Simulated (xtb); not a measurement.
# GFN0-xTB run of CH5ClNY (SMILES [CH3][Y]([NH2])[Cl])

What is the vertical singlet–triplet gap of CH5ClNY at GFN0-xTB? 

Program for the calculation: xtb 6.7.1.

6 further runs of the same task are left out: 3 for a known fault of the program, 3 set aside as unsound or not needed.

### 1 The structure to begin with

The species is CH5ClNY (9 atoms), meant as a singlet with charge 0. SMILES: `[CH3][Y]([NH2])[Cl]`. Geometry: a GFN2-xTB relaxation, a rough one for these elements and not checked as a minimum. This is one conformer, not always the lowest.

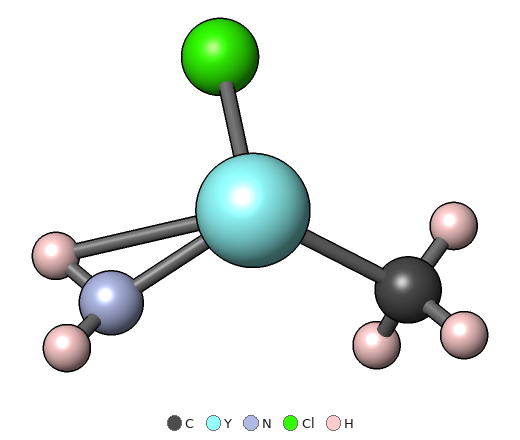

Viewed from a chosen angle; carbon dark grey, yttrium light teal, nitrogen light blue, chlorine green, hydrogen pink.

### 2 Energy and forces at GFN0-xTB

mol.coord reads:

```
$coord
     -0.917102985542      3.133487168071      0.753244833276  c
      1.647160879269     -0.520373882938      1.023248901962  y
      1.226677919278     -2.790067239442     -2.307053241988  n
     -0.845066625671     -3.180484656790      3.930403572087  cl
     -0.036622892295      4.950307658808      0.341095565495  h
     -2.280067952928      2.723643366162     -0.756438470426  h
     -1.964105744891      3.311877314235      2.528396862966  h
      0.597871551309     -4.562800419693     -1.847282875867  h
      2.571236954211     -3.065608205674     -3.665634044765  h
$end
```

Run with:

```bash
$ xtb --json --gfn 0 -c 0 --grad -- mol.coord | tee xtb.out
```

Log:

```text
* xtb version 6.7.1
[...]
          :  # basis functions                  38          :
[...]
          :  # electrons                        24          :
[...]
 Zeroth order Hamiltonian       ...        0 min,  0.000 sec ( 13.195%)
[...]
         ::                     SUMMARY                     ::
         :::::::::::::::::::::::::::::::::::::::::::::::::::::
         :: total energy             -13.296100530684 Eh    ::
         :: gradient norm              0.023004386679 Eh/a0 ::
         :: HOMO-LUMO gap              3.278188637020 eV    ::
         ::.................................................::
         :: H0 energy                -13.202567376650 Eh    ::
         :: repulsion energy           0.104309053770 Eh    ::
         :: electrostat energy        -0.195935977763 Eh    ::
         :: -> Gsolv                   0.000000000000 Eh    ::
         ::    -> Gsasa                0.000000000000 Eh    ::
         ::    -> Gshift               0.000000000000 Eh    ::
         :: dispersion energy         -0.001906230041 Eh    ::
         :: short-range corr.         -0.000000000000 Eh    ::
         :: add. restraining           0.000000000000 Eh    ::
         :: total charge               0.000000000000 e     ::
         :::::::::::::::::::::::::::::::::::::::::::::::::::::
[...]
        12        2.0000           -0.4165208             -11.3341 (HOMO)
        13                         -0.2960496              -8.0559 (LUMO)
[...]
     #   Z          covCN         q      C6AA      α(0)
     1   6 c        3.556    -0.678    43.833     9.748
     2  39 y        2.360     0.884   243.541    36.402
     3   7 n        2.454    -1.260    66.642    12.216
     4  17 cl       0.719    -0.338   107.714    15.862
     5   1 h        0.926     0.179     1.213     1.722
     6   1 h        0.939     0.208     1.057     1.607
     7   1 h        0.934     0.184     1.184     1.701
     8   1 h        0.939     0.415     0.449     1.047
     9   1 h        0.874     0.406     0.467     1.070
[...]
     #   Z sym  total        # sym  WBO       # sym  WBO       # sym  WBO
 ---------------------------------------------------------------------------
     1   6 c    3.659 --     7 h    0.981     5 h    0.980     6 h    0.979
                             2 y    0.676
     2  39 y    1.742 --     1 c    0.676     4 cl   0.512     3 n    0.481
     3   7 n    2.452 --     8 h    0.973     9 h    0.968     2 y    0.481
     4  17 cl   0.549 --     2 y    0.512
     5   1 h    0.988 --     1 c    0.980
     6   1 h    0.991 --     1 c    0.979
     7   1 h    0.990 --     1 c    0.981
     8   1 h    0.987 --     3 n    0.973
     9   1 h    0.982 --     3 n    0.968
 ---------------------------------------------------------------------------
[...]
          | TOTAL ENERGY              -13.296100530684 Eh   |
          | GRADIENT NORM               0.023004386679 Eh/α |
          | HOMO-LUMO GAP               3.278188637020 eV   |
           -------------------------------------------------
[...]
```

Standard error:

```text
normal termination of xtb
```

Wall time 0.03 s (1 thread of Intel Xeon 6975P-C (Granite Rapids), shared host).

### 3 The triplet at the same level

.CHRG reads:

```
0
```

.UHF reads:

```
2
```

input.xyz reads:

```xyz
9

C     -0.48531     1.65817     0.39860
Y      0.87164    -0.27537     0.54148
N      0.64913    -1.47644    -1.22084
Cl    -0.44719    -1.68304     2.07988
H     -0.01938     2.61959     0.18050
H     -1.20656     1.44129    -0.40029
H     -1.03936     1.75257     1.33797
H      0.31638    -2.41453    -0.97754
H      1.36064    -1.62225    -1.93977
```

Run with:

```bash
$ xtb --gfn 0 --json --grad -- input.xyz > input.out
```

Log, shortened:

```text
* xtb version 6.7.1
[...]
          :  # basis functions                  38          :
[...]
          :  # electrons                        24          :
[...]
 Zeroth order Hamiltonian       ...        0 min,  0.000 sec ( 11.348%)
[...]
         ::                     SUMMARY                     ::
         :::::::::::::::::::::::::::::::::::::::::::::::::::::
         :: total energy             -13.175629316145 Eh    ::
         :: gradient norm              0.060765821995 Eh/a0 ::
         :: HOMO-LUMO gap              1.207239252026 eV    ::
         ::.................................................::
         :: H0 energy                -13.082096162112 Eh    ::
         :: repulsion energy           0.104309053773 Eh    ::
         :: electrostat energy        -0.195935977764 Eh    ::
         :: -> Gsolv                   0.000000000000 Eh    ::
         ::    -> Gsasa                0.000000000000 Eh    ::
         ::    -> Gshift               0.000000000000 Eh    ::
         :: dispersion energy         -0.001906230041 Eh    ::
         :: short-range corr.         -0.000000000000 Eh    ::
         :: add. restraining           0.000000000000 Eh    ::
         :: total charge               0.000000000000 e     ::
         :::::::::::::::::::::::::::::::::::::::::::::::::::::
[...]
        13        1.0000           -0.2960496              -8.0559 (HOMO)
        14                         -0.2516843              -6.8487 (LUMO)
[...]
          | TOTAL ENERGY              -13.175629316145 Eh   |
          | GRADIENT NORM               0.060765821995 Eh/α |
          | HOMO-LUMO GAP               1.207239252026 eV   |
           -------------------------------------------------
[...]
```

Standard error:

```text
normal termination of xtb
```

Run time: 0.03 s. Hardware: 1 thread of Intel Xeon 6975P-C (Granite Rapids), shared host.

### 4 What came out

Level: GFN0-xTB.

| quantity | value |
| --- | --- |
| singlet: total energy | -13.29610 Eh |
| singlet: dipole moment | 10.23 D |
| singlet: HOMO energy | -11.33 eV |
| singlet: LUMO energy | -8.06 eV |
| singlet: HOMO–LUMO gap | 3.28 eV |
| singlet: dispersion energy | -5.00 kJ/mol |
| singlet: largest force on an atom | 0.683 eV/Å |
| singlet: mean polarisability (D4 model) | 81.4 bohr³ |
| triplet: total energy | -13.17563 Eh |
| triplet: dipole moment | 9.35 D |
| triplet: HOMO energy (partly filled) | -8.06 eV |
| triplet: LUMO energy | -6.85 eV |
| triplet: dispersion energy | -5.00 kJ/mol |
| triplet: largest force on an atom | 2.468 eV/Å |
| triplet: mean polarisability (D4 model) | 81.4 bohr³ |
| vertical energy of the triplet above the singlet | 3.278 eV |

**Reading.** The method runs without spin polarisation, so open shells lack the exchange term that lowers high spin: such gaps come out too high and can have the wrong sign. The largest force (singlet) is 0.68 eV/Å: the shape isn't a stationary point for this species at this level. At this shape the triplet lies 3.28 eV (316 kJ/mol) above the singlet.
